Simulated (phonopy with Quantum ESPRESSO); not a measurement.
# Atomic motion in the optical modes of MoS₂

A single layer of MoS₂ with a hexagonal cell, 3.1 Å from its lowest to its highest nuclei, a = 3.119 Å in the plane. Drawn is one of the zone-centre modes. The arrows give direction and relative size of each atom's displacement. Modes computed with LDA in Quantum ESPRESSO and phonopy from the forces in 1 × 1 × 1 supercells with displaced atoms.

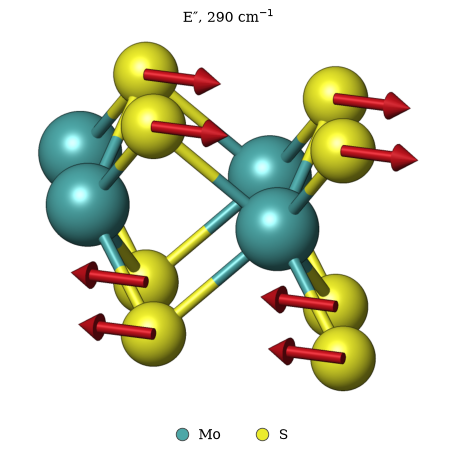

The E″ mode at 290 cm⁻¹ is twofold, so the motion can also point elsewhere; in it the Mo atom stays at rest and the S atoms move.

Cost of the run (Quantum ESPRESSO, forces on displaced supercells, LDA, MoS2, 3 atoms, k-mesh 9×9×1, supercell 1×1×1): 3.6 min of wall time on 2 threads of Arm Neoverse V1, shared host.

[This study's Quantum ESPRESSO runs used version 7.5.]
